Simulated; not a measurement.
# Bond angles in amorphous Ga₂O₃

Amorphous Ga₂O₃ at 5.30 g/cm³. The cell comes from a melt at 4500 K, run with the pair potential of Pedone and co-workers (2006) and cooled to 300 K at 100 K/ps; then Ga took the place of Fe. After that the atoms were relaxed with PBE in the fixed cell. At this density PBE finds a pressure of −1.6 GPa: the cell would rather shrink.

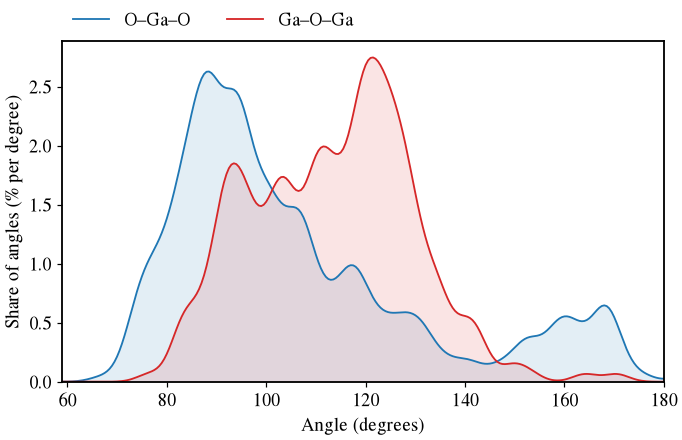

The O–Ga–O angles average 106.4° with a standard deviation of 25.8°; 22 of the 46 Ga atoms have five neighbours, 16 four and 8 six, counted to 2.6 Å. The Ga–O–Ga angles average 113.3° with a standard deviation of 16.2°. The curves are smoothed by 2.5°.

Unless a measurement is named, the values are calculated.

Run time: 8 min on 4 threads of Arm Neoverse V2, shared host (relaxation of atoms, PBE, Ga2O3, 115 atoms, k-mesh 1×1×1, cutoff 420 eV).
